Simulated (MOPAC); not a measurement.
# C2H8FNSi (SMILES CN[SiH](C)F): PM7-

Aim: the adiabatic ionisation energy of C2H8FNSi at PM7-, from 2 runs. 

The calculation is run with MOPAC 23.2.5.

7 further runs of the same task are left out: 1 that didn't finish, 6 set aside as unsound or not needed.

## Step 1: The molecule

C2H8FNSi: 13 atoms, total charge 0, spin state singlet. As SMILES, `CN[SiH](C)F`. All atoms were displaced at random from a relaxed shape. The run starts from this shape.

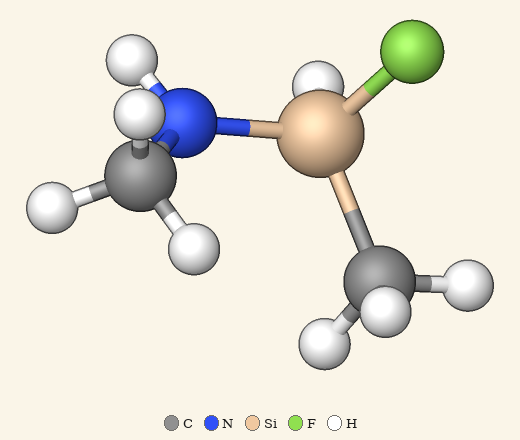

The structure, seen from a chosen angle (carbon grey, nitrogen blue, silicon light orange, fluorine green, hydrogen white).

## Step 2: A structure relaxation at PM7-

The input, mol.mop:

```
PM7- SINGLET BONDS DISP GRADIENTS CYCLES=300 GNORM=0.01 AUX(PRECISION=6) THREADS=1


C -1.790711 1 0.154802 1 -0.360074 1
N -0.545396 1 -0.177500 1 -1.056628 1
Si 1.024853 1 0.117436 1 -0.466628 1
C 1.199110 1 -0.302613 1 1.312014 1
F 1.458828 1 1.668182 1 -0.574183 1
H -1.615838 1 0.215076 1 0.698484 1
H -2.529926 1 -0.626079 1 -0.517297 1
H -2.224096 1 1.086914 1 -0.705891 1
H -0.661458 1 -0.339242 1 -2.019150 1
H 1.959732 1 -0.587058 1 -1.362012 1
H 0.540143 1 0.281005 1 1.953072 1
H 2.235588 1 -0.128763 1 1.643943 1
H 0.982873 1 -1.381799 1 1.471876 1
```

Run with:

```
$ mopac mol.mop
```

mol.out:

```text
MOPAC v23.2.5
PM7- CALCULATION RESULTS

 *  PM7        - The PM7 Hamiltonian to be used
 *  SINGLET    - SPIN STATE DEFINED AS A SINGLET
 *  THREADS=1  - MULTI-THREADING NOT USED
 *  CYCLES=    - DO A MAXIMUM OF 300 STEPS
 *  GNORM      - EXIT WHEN GRADIENT NORM DROPS BELOW 0.010
 *  AUX        - OUTPUT AUXILIARY INFORMATION
 *  GRADIENTS  - ALL GRADIENTS TO BE PRINTED
 *  DISP       - PRINT DISPERSION AND HYDROGEN BOND ENERGIES
 *  BONDS      - FINAL BOND-ORDER MATRIX TO BE PRINTED
PM7- SINGLET BONDS DISP GRADIENTS CYCLES=300 GNORM=0.01 AUX(PRECISION=6) THREADS=1

   ATOM   CHEMICAL          X               Y               Z
  NUMBER   SYMBOL      (ANGSTROMS)     (ANGSTROMS)     (ANGSTROMS)

     1       C         -1.79071100  *   0.15480200  *  -0.36007400  *
     2       N         -0.54539600  *  -0.17750000  *  -1.05662800  *
     3      Si          1.02485300  *   0.11743600  *  -0.46662800  *
     4       C          1.19911000  *  -0.30261300  *   1.31201400  *
     5       F          1.45882800  *   1.66818200  *  -0.57418300  *
     6       H         -1.61583800  *   0.21507600  *   0.69848400  *
     7       H         -2.52992600  *  -0.62607900  *  -0.51729700  *
     8       H         -2.22409600  *   1.08691400  *  -0.70589100  *
     9       H         -0.66145800  *  -0.33924200  *  -2.01915000  *
    10       H          1.95973200  *  -0.58705800  *  -1.36201200  *
    11       H          0.54014300  *   0.28100500  *   1.95307200  *
    12       H          2.23558800  *  -0.12876300  *   1.64394300  *
    13       H          0.98287300  *  -1.38179900  *   1.47187600  *

          CARTESIAN COORDINATES

    NO.       ATOM           X           Y           Z

     1         C         -1.7907      0.1548     -0.3601
     2         N         -0.5454     -0.1775     -1.0566
     3        Si          1.0249      0.1174     -0.4666
     4         C          1.1991     -0.3026      1.3120
     5         F          1.4588      1.6682     -0.5742
     6         H         -1.6158      0.2151      0.6985
     7         H         -2.5299     -0.6261     -0.5173
     8         H         -2.2241      1.0869     -0.7059
     9         H         -0.6615     -0.3392     -2.0192
    10         H          1.9597     -0.5871     -1.3620
    11         H          0.5401      0.2810      1.9531
    12         H          2.2356     -0.1288      1.6439
    13         H          0.9829     -1.3818      1.4719

           Empirical Formula: C2 H8 N Si F  =    13 atoms

      MOLECULAR POINT GROUP   :   C1

 SINGLET STATE CALCULATION

      RHF CALCULATION, NO. OF DOUBLY OCCUPIED LEVELS = 16

          Geometry optimization using EF

          DIAGONAL MATRIX USED AS START HESSIAN

 CYCLE:     1 TIME:   0.008 TIME LEFT:  2.00D  GRAD.:    72.843 HEAT: -118.8744
 CYCLE:     2 TIME:   0.008 TIME LEFT:  2.00D  GRAD.:    53.579 HEAT: -120.8312
 CYCLE:     3 TIME:   0.008 TIME LEFT:  2.00D  GRAD.:    26.427 HEAT: -121.6927
 CYCLE:     4 TIME:   0.016 TIME LEFT:  2.00D  GRAD.:    27.408 HEAT: -121.9003
 CYCLE:     5 TIME:   0.000 TIME LEFT:  2.00D  GRAD.:    12.151 HEAT: -122.2426
 CYCLE:     6 TIME:   0.008 TIME LEFT:  2.00D  GRAD.:    18.075 HEAT: -122.3155
 CYCLE:     7 TIME:   0.000 TIME LEFT:  2.00D  GRAD.:    16.548 HEAT: -122.3891
 CYCLE:     8 TIME:   0.008 TIME LEFT:  2.00D  GRAD.:     6.753 HEAT: -122.5387
 CYCLE:     9 TIME:   0.008 TIME LEFT:  2.00D  GRAD.:     5.874 HEAT: -122.5707
 CYCLE:    10 TIME:   0.000 TIME LEFT:  2.00D  GRAD.:     6.814 HEAT: -122.6018
 CYCLE:    11 TIME:   0.008 TIME LEFT:  2.00D  GRAD.:     9.156 HEAT: -122.6119
 CYCLE:    12 TIME:   0.008 TIME LEFT:  2.00D  GRAD.:     4.619 HEAT: -122.6604
 CYCLE:    13 TIME:   0.000 TIME LEFT:  2.00D  GRAD.:     4.501 HEAT: -122.6841
 CYCLE:    14 TIME:   0.008 TIME LEFT:  2.00D  GRAD.:     3.597 HEAT: -122.7174
 CYCLE:    15 TIME:   0.008 TIME LEFT:  2.00D  GRAD.:     2.753 HEAT: -122.7418
 CYCLE:    16 TIME:   0.000 TIME LEFT:  2.00D  GRAD.:     2.194 HEAT: -122.7501
 CYCLE:    17 TIME:   0.008 TIME LEFT:  2.00D  GRAD.:     2.819 HEAT: -122.7676
 CYCLE:    18 TIME:   0.008 TIME LEFT:  2.00D  GRAD.:     3.349 HEAT: -122.7808
 CYCLE:    19 TIME:   0.000 TIME LEFT:  2.00D  GRAD.:     2.570 HEAT: -122.7914
 CYCLE:    20 TIME:   0.008 TIME LEFT:  2.00D  GRAD.:     2.448 HEAT: -122.8036
 CYCLE:    21 TIME:   0.000 TIME LEFT:  2.00D  GRAD.:     2.621 HEAT: -122.8161
 CYCLE:    22 TIME:   0.008 TIME LEFT:  2.00D  GRAD.:     2.536 HEAT: -122.8273
 CYCLE:    23 TIME:   0.008 TIME LEFT:  2.00D  GRAD.:     2.176 HEAT: -122.8412
 CYCLE:    24 TIME:   0.008 TIME LEFT:  2.00D  GRAD.:     2.467 HEAT: -122.8579
 CYCLE:    25 TIME:   0.008 TIME LEFT:  2.00D  GRAD.:     2.976 HEAT: -122.8738
 CYCLE:    26 TIME:   0.008 TIME LEFT:  2.00D  GRAD.:     3.176 HEAT: -122.8901
 CYCLE:    27 TIME:   0.000 TIME LEFT:  2.00D  GRAD.:     3.267 HEAT: -122.9137
 CYCLE:    28 TIME:   0.008 TIME LEFT:  2.00D  GRAD.:     2.781 HEAT: -122.9283
 CYCLE:    29 TIME:   0.016 TIME LEFT:  2.00D  GRAD.:     2.412 HEAT: -122.9490
 CYCLE:    30 TIME:   0.008 TIME LEFT:  2.00D  GRAD.:     1.882 HEAT: -122.9555
 CYCLE:    31 TIME:   0.008 TIME LEFT:  2.00D  GRAD.:     2.809 HEAT: -122.9665
 CYCLE:    32 TIME:   0.008 TIME LEFT:  2.00D  GRAD.:     1.585 HEAT: -122.9732
 CYCLE:    33 TIME:   0.008 TIME LEFT:  2.00D  GRAD.:     0.827 HEAT: -122.9765
 CYCLE:    34 TIME:   0.008 TIME LEFT:  2.00D  GRAD.:     0.838 HEAT: -122.9792
 CYCLE:    35 TIME:   0.000 TIME LEFT:  2.00D  GRAD.:     0.892 HEAT: -122.9818
 CYCLE:    36 TIME:   0.008 TIME LEFT:  2.00D  GRAD.:     0.824 HEAT: -122.9841
 CYCLE:    37 TIME:   0.008 TIME LEFT:  2.00D  GRAD.:     0.613 HEAT: -122.9855
 CYCLE:    38 TIME:   0.008 TIME LEFT:  2.00D  GRAD.:     0.825 HEAT: -122.9874
 CYCLE:    39 TIME:   0.008 TIME LEFT:  2.00D  GRAD.:     0.916 HEAT: -122.9887
 CYCLE:    40 TIME:   0.008 TIME LEFT:  2.00D  GRAD.:     1.442 HEAT: -122.9939
 CYCLE:    41 TIME:   0.008 TIME LEFT:  2.00D  GRAD.:     1.384 HEAT: -122.9977
 CYCLE:    42 TIME:   0.008 TIME LEFT:  2.00D  GRAD.:     1.005 HEAT: -123.0014
 CYCLE:    43 TIME:   0.008 TIME LEFT:  2.00D  GRAD.:     0.413 HEAT: -123.0037
 CYCLE:    44 TIME:   0.000 TIME LEFT:  2.00D  GRAD.:     0.394 HEAT: -123.0041
 CYCLE:    45 TIME:   0.008 TIME LEFT:  2.00D  GRAD.:     0.359 HEAT: -123.0046
 CYCLE:    46 TIME:   0.008 TIME LEFT:  2.00D  GRAD.:     0.314 HEAT: -123.0048
 CYCLE:    47 TIME:   0.008 TIME LEFT:  2.00D  GRAD.:     0.307 HEAT: -123.0051
 CYCLE:    48 TIME:   0.008 TIME LEFT:  2.00D  GRAD.:     0.288 HEAT: -123.0053
 CYCLE:    49 TIME:   0.000 TIME LEFT:  2.00D  GRAD.:     2.454 HEAT: -122.9973
 CYCLE:    50 TIME:   0.008 TIME LEFT:  2.00D  GRAD.:     0.505 HEAT: -123.0066
 CYCLE:    51 TIME:   0.008 TIME LEFT:  2.00D  GRAD.:     0.418 HEAT: -123.0071
 CYCLE:    52 TIME:   0.000 TIME LEFT:  2.00D  GRAD.:     0.751 HEAT: -123.0087
 CYCLE:    53 TIME:   0.008 TIME LEFT:  2.00D  GRAD.:     0.668 HEAT: -123.0096
 CYCLE:    54 TIME:   0.008 TIME LEFT:  2.00D  GRAD.:     0.634 HEAT: -123.0109
 CYCLE:    55 TIME:   0.000 TIME LEFT:  2.00D  GRAD.:     0.657 HEAT: -123.0120
 CYCLE:    56 TIME:   0.008 TIME LEFT:  2.00D  GRAD.:     0.466 HEAT: -123.0131
 CYCLE:    57 TIME:   0.008 TIME LEFT:  2.00D  GRAD.:     0.381 HEAT: -123.0135
 CYCLE:    58 TIME:   0.000 TIME LEFT:  2.00D  GRAD.:     0.149 HEAT: -123.0137
 CYCLE:    59 TIME:   0.008 TIME LEFT:  2.00D  GRAD.:     0.129 HEAT: -123.0137
 CYCLE:    60 TIME:   0.008 TIME LEFT:  2.00D  GRAD.:     0.112 HEAT: -123.0137
 CYCLE:    61 TIME:   0.000 TIME LEFT:  2.00D  GRAD.:     0.089 HEAT: -123.0138
 CYCLE:    62 TIME:   0.008 TIME LEFT:  2.00D  GRAD.:     0.091 HEAT: -123.0137
 CYCLE:    63 TIME:   0.008 TIME LEFT:  2.00D  GRAD.:     0.046 HEAT: -123.0139
 CYCLE:    64 TIME:   0.000 TIME LEFT:  2.00D  GRAD.:     0.053 HEAT: -123.0138
 CYCLE:    65 TIME:   0.008 TIME LEFT:  2.00D  GRAD.:     0.039 HEAT: -123.0138
 CYCLE:    66 TIME:   0.000 TIME LEFT:  2.00D  GRAD.:     0.586 HEAT: -123.0130
 CYCLE:    67 TIME:   0.008 TIME LEFT:  2.00D  GRAD.:     0.026 HEAT: -123.0139
 CYCLE:    68 TIME:   0.008 TIME LEFT:  2.00D  GRAD.:     0.025 HEAT: -123.0139
 CYCLE:    69 TIME:   0.000 TIME LEFT:  2.00D  GRAD.:     0.016 HEAT: -123.0139
 CYCLE:    70 TIME:   0.008 TIME LEFT:  2.00D  GRAD.:     0.008 HEAT: -123.0139

     GRADIENT =  0.00794 IS LESS THAN CUTOFF =  0.01000

 -------------------------------------------------------------------------------
 PM7- SINGLET BONDS DISP GRADIENTS CYCLES=300 GNORM=0.01 AUX(PRECISION=6) THREADS=1

     GEOMETRY OPTIMISED USING EIGENVECTOR FOLLOWING (EF).
     SCF FIELD WAS ACHIEVED

                              PM7- CALCULATION

          FINAL HEAT OF FORMATION =       -123.01387 KCAL/MOL =    -514.69004 KJ/MOL

          TOTAL ENERGY            =     -25596.19415 KCAL/MOL = ELECTRONIC ENERGY + CORE-CORE REPULSION
          ENERGY OF ATOMS         =      25473.18028 KCAL/MOL
                              SUM =       -123.01387 KCAL/MOL
          DISPERSION ENERGY       =          0.00000 KCAL/MOL
                              SUM =       -123.01387 KCAL/MOL = FINAL HEAT OF FORMATION

          TOTAL ENERGY            =      -1109.95603 EV
          ELECTRONIC ENERGY       =      -3506.40992 EV
          CORE-CORE REPULSION     =       2396.45389 EV
          COSMO AREA              =        131.02 SQUARE ANGSTROMS
          COSMO VOLUME            =        123.05 CUBIC ANGSTROMS

          GRADIENT NORM           =          0.00794          =       0.00220 PER ATOM
          IONIZATION POTENTIAL    =          9.363475 EV
          HOMO LUMO ENERGIES (EV) =         -9.363  0.950
          NO. OF FILLED LEVELS    =         16
          MOLECULAR WEIGHT        =         93.1758         POINT GROUP:  C1

          MOLECULAR DIMENSIONS (Angstroms)

            Atom       Atom       Distance
            H    12    H     7     5.50025
            H    13    F     5     3.68805
            H    11    H    10     3.46366

          SCF CALCULATIONS        =         74

          WALL-CLOCK TIME         =      0.437 SECONDS
          COMPUTATION TIME        =      0.363 SECONDS

       FINAL  POINT  AND  DERIVATIVES

   PARAMETER     ATOM    TYPE            VALUE        GRADIENT
      1          1  C    CARTESIAN X    -1.768472     -0.002528  KCAL/ANGSTROM
      2          1  C    CARTESIAN Y     0.198188     -0.001720  KCAL/ANGSTROM
      3          1  C    CARTESIAN Z    -0.372474     -0.002524  KCAL/ANGSTROM
      4          2  N    CARTESIAN X    -0.560072      0.002647  KCAL/ANGSTROM
      5          2  N    CARTESIAN Y    -0.315783      0.001454  KCAL/ANGSTROM
      6          2  N    CARTESIAN Z    -1.048478     -0.000102  KCAL/ANGSTROM
      7          3 Si    CARTESIAN X     1.057999     -0.000679  KCAL/ANGSTROM
      8          3 Si    CARTESIAN Y     0.125357      0.001141  KCAL/ANGSTROM
      9          3 Si    CARTESIAN Z    -0.468198      0.000969  KCAL/ANGSTROM
     10          4  C    CARTESIAN X     1.253903      0.000906  KCAL/ANGSTROM
     11          4  C    CARTESIAN Y    -0.307594     -0.000406  KCAL/ANGSTROM
     12          4  C    CARTESIAN Z     1.324683      0.000265  KCAL/ANGSTROM
     13          5  F    CARTESIAN X     1.334579      0.000234  KCAL/ANGSTROM
     14          5  F    CARTESIAN Y     1.679615      0.000598  KCAL/ANGSTROM
     15          5  F    CARTESIAN Z    -0.591042      0.000838  KCAL/ANGSTROM
     16          6  H    CARTESIAN X    -1.729956     -0.000465  KCAL/ANGSTROM
     17          6  H    CARTESIAN Y     0.034018     -0.000120  KCAL/ANGSTROM
     18          6  H    CARTESIAN Z     0.720398      0.000442  KCAL/ANGSTROM
     19          7  H    CARTESIAN X    -2.644093     -0.000867  KCAL/ANGSTROM
     20          7  H    CARTESIAN Y    -0.374004     -0.002313  KCAL/ANGSTROM
     21          7  H    CARTESIAN Z    -0.740010      0.000365  KCAL/ANGSTROM
     22          8  H    CARTESIAN X    -1.975479      0.000848  KCAL/ANGSTROM
     23          8  H    CARTESIAN Y     1.269241      0.000856  KCAL/ANGSTROM
     24          8  H    CARTESIAN Z    -0.551994     -0.000321  KCAL/ANGSTROM
     25          9  H    CARTESIAN X    -0.693200      0.000863  KCAL/ANGSTROM
     26          9  H    CARTESIAN Y    -0.325653     -0.000697  KCAL/ANGSTROM
     27          9  H    CARTESIAN Z    -2.064865     -0.000302  KCAL/ANGSTROM
     28         10  H    CARTESIAN X     2.009275      0.001697  KCAL/ANGSTROM
     29         10  H    CARTESIAN Y    -0.593466     -0.001811  KCAL/ANGSTROM
     30         10  H    CARTESIAN Z    -1.314375     -0.000268  KCAL/ANGSTROM
     31         11  H    CARTESIAN X     0.581105      0.001152  KCAL/ANGSTROM
     32         11  H    CARTESIAN Y     0.307295      0.000740  KCAL/ANGSTROM
     33         11  H    CARTESIAN Z     1.955071     -0.000001  KCAL/ANGSTROM
     34         12  H    CARTESIAN X     2.285127     -0.000424  KCAL/ANGSTROM
     35         12  H    CARTESIAN Y    -0.136701      0.001912  KCAL/ANGSTROM
     36         12  H    CARTESIAN Z     1.688825      0.000584  KCAL/ANGSTROM
     37         13  H    CARTESIAN X     1.007500     -0.003382  KCAL/ANGSTROM
     38         13  H    CARTESIAN Y    -1.369202      0.000364  KCAL/ANGSTROM
     39         13  H    CARTESIAN Z     1.520150      0.000055  KCAL/ANGSTROM

   ATOM   CHEMICAL          X               Y               Z
  NUMBER   SYMBOL      (ANGSTROMS)     (ANGSTROMS)     (ANGSTROMS)

     1       C         -1.76847241  *   0.19818815  *  -0.37247421  *
     2       N         -0.56007222  *  -0.31578343  *  -1.04847824  *
     3      Si          1.05799911  *   0.12535671  *  -0.46819813  *
     4       C          1.25390302  *  -0.30759427  *   1.32468312  *
     5       F          1.33457875  *   1.67961512  *  -0.59104199  *
     6       H         -1.72995580  *   0.03401836  *   0.72039755  *
     7       H         -2.64409265  *  -0.37400429  *  -0.74001042  *
     8       H         -1.97547861  *   1.26924081  *  -0.55199443  *
     9       H         -0.69319966  *  -0.32565321  *  -2.06486505  *
    10       H          2.00927502  *  -0.59346557  *  -1.31437479  *
    11       H          0.58110450  *   0.30729514  *   1.95507074  *
    12       H          2.28512697  *  -0.13670062  *   1.68882542  *
    13       H          1.00749975  *  -1.36920211  *   1.52014988  *

                             CARTESIAN COORDINATES

   1    C       -1.768472409     0.198188147    -0.372474214
   2    N       -0.560072218    -0.315783430    -1.048478237
   3   Si        1.057999106     0.125356709    -0.468198127
   4    C        1.253903023    -0.307594273     1.324683118
   5    F        1.334578752     1.679615117    -0.591041992
   6    H       -1.729955804     0.034018356     0.720397546
   7    H       -2.644092653    -0.374004291    -0.740010417
   8    H       -1.975478606     1.269240814    -0.551994433
   9    H       -0.693199655    -0.325653214    -2.064865047
  10    H        2.009275023    -0.593465571    -1.314374789
  11    H        0.581104505     0.307295140     1.955070740
  12    H        2.285126973    -0.136700619     1.688825420
  13    H        1.007499748    -1.369202112     1.520149882

           Empirical Formula: C2 H8 N Si F  =    13 atoms

      MOLECULAR POINT GROUP   :   C1

                  EIGENVALUES
 -39.76218 -35.29863 -25.31887 -23.76261 -16.98801 -16.41916 -15.66488 -15.63556
 -15.07600 -14.45860 -14.15997 -13.68308 -13.16133 -12.29554 -11.90028  -9.36347
   0.94961   1.15129   2.08215   4.02982   5.29153   5.40871   5.58074   5.61442
   6.11689   6.41074   6.73364   7.28338  23.08597  23.40530  23.54957  24.44772
  24.58952

              NET ATOMIC CHARGES AND DIPOLE CONTRIBUTIONS

  ATOM NO.   TYPE          CHARGE      No. of ELECS.   s-Pop       p-Pop       d-Pop
    1          C          -0.229756        4.2298     1.05281     3.17694
    2          N          -0.606732        5.6067     1.59423     4.01250
    3         Si           0.422214        3.5778     0.81996     2.47719     0.28064
    4          C          -0.543484        4.5435     1.04056     3.50293
    5          F          -0.354616        7.3546     1.92269     5.43193
    6          H           0.145325        0.8547     0.85467
    7          H           0.138683        0.8613     0.86132
    8          H           0.125737        0.8743     0.87426
    9          H           0.278780        0.7212     0.72122
   10          H           0.107398        0.8926     0.89260
   11          H           0.170648        0.8294     0.82935
   12          H           0.172381        0.8276     0.82762
   13          H           0.173423        0.8266     0.82658
 DIPOLE           X         Y         Z       TOTAL
 POINT-CHG.    -0.663    -2.305     0.566     2.464
 HYBRID        -0.632     1.347    -0.033     1.488
 SUM           -1.295    -0.958     0.533     1.697

          ATOMIC ORBITAL ELECTRON POPULATIONS

     Atom    s        px        py        pz      x^2-y^2     xz        z^2       yz        xy
    1  C   1.05281   0.94853   1.11494   1.11347
    2  N   1.59423   1.13988   1.66916   1.20346
    3 Si   0.81996   0.82693   0.65972   0.99054   0.05723   0.04996   0.05246   0.05443   0.06655
    4  C   1.04056   1.17542   1.17485   1.15266
    5  F   1.92269   1.93018   1.55762   1.94413
    6  H   0.85467
    7  H   0.86132
    8  H   0.87426
    9  H   0.72122
   10  H   0.89260
   11  H   0.82935
   12  H   0.82762
   13  H   0.82658

          BONDING CONTRIBUTION OF EACH M.O.

  0.3607  1.3726  2.1071  1.9391  1.9035  1.6288  0.9501  0.7793  1.3052  1.5183
  1.7491  1.8539  1.8278  1.8919  1.7447  0.8354 -1.6722 -1.8876 -1.9279 -1.8819
 -1.9567 -1.9852 -1.9390 -1.9329 -1.8988 -1.8914 -1.8741 -1.8335 -0.1352 -0.1500
 -0.2213 -0.2994 -0.2805

            (VALENCIES)   BOND ORDERS

     1  C     (3.908)     8  H 0.971     7  H 0.968     6  H 0.966     2  N 0.947     3 Si 0.040

     2  N     (2.989)     3 Si 1.080     1  C 0.947     9  H 0.878     5  F 0.043     4  C 0.019

     3 Si     (4.166)     2  N 1.080     4  C 1.037    10  H 0.959     5  F 0.948     1  C 0.040     9  H 0.025
                         11  H 0.022    13  H 0.020    12  H 0.019

     4  C     (3.913)     3 Si 1.037    12  H 0.944    13  H 0.943    11  H 0.942     2  N 0.019     5  F 0.016

     5  F     (1.025)     3 Si 0.948     2  N 0.043     4  C 0.016

     6  H     (0.979)     1  C 0.966

     7  H     (0.981)     1  C 0.968

     8  H     (0.984)     1  C 0.971

     9  H     (0.922)     2  N 0.878     3 Si 0.025

    10  H     (0.988)     3 Si 0.959

    11  H     (0.971)     4  C 0.942     3 Si 0.022

    12  H     (0.970)     4  C 0.944     3 Si 0.019

    13  H     (0.970)     4  C 0.943     3 Si 0.020

 *                    *
 * JOB ENDED NORMALLY *
 *                    *

 TOTAL JOB TIME:             0.45 SECONDS

 == MOPAC DONE ==
```

It took 0.49 s on 1 thread of AMD EPYC 7R43 (Zen 3), shared host.

The path in brief:

```csv
step,energy from the first frame kept (eV),largest force (eV/Å)
0,0.0000,2.1822
3,-0.1312,0.8062
6,-0.1524,0.3924
9,-0.1616,0.1320
12,-0.1652,0.0895
15,-0.1681,0.0515
18,-0.1699,0.0721
21,-0.1714,0.0465
24,-0.1734,0.0554
27,-0.1758,0.0499
30,-0.1775,0.0773
33,-0.1780,0.0174
36,-0.1783,0.0110
39,-0.1786,0.0253
42,-0.1791,0.0087
45,-0.1791,0.0074
48,-0.1788,0.0552
51,-0.1793,0.0160
54,-0.1794,0.0191
57,-0.1795,0.0043
60,-0.1795,0.0018
63,-0.1795,0.0010
66,-0.1795,0.0005
69,-0.1795,0.0002
```

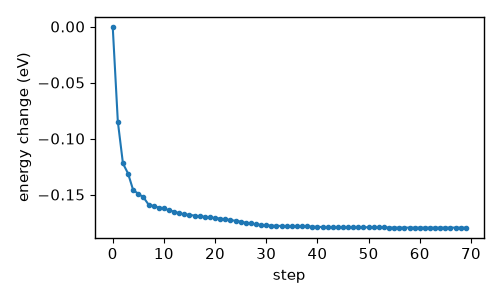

Energy along the run.

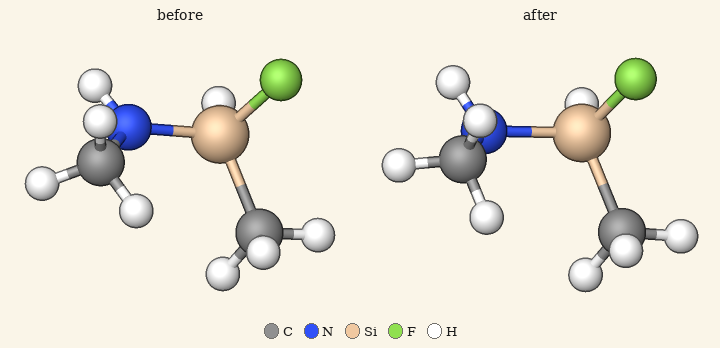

Before and after, at one scale.

After the run. Bond lengths: C1–N2 1.477 Å, N2–Si3 1.775 Å, Si3–C4 1.855 Å, Si3–F5 1.583 Å, C1–H6 1.106 Å, C1–H7 1.109 Å, C1–H8 1.106 Å, N2–H9 1.025 Å, Si3–H10 1.462 Å, C4–H11 1.108 Å, C4–H12 1.107 Å, C4–H13 1.107 Å. Some angles: C1–N2–Si3 120.7°, N2–Si3–C4 110.8°, N2–Si3–F5 112.2°, C4–Si3–F5 106.6°, C1–N2–H9 110.5°, Si3–N2–H9 116.4°, N2–C1–H6 111.9°, N2–C1–H7 108.4°, N2–C1–H8 114.6°, N2–Si3–H10 106.4°.

(Continued in part 2 of 2.)
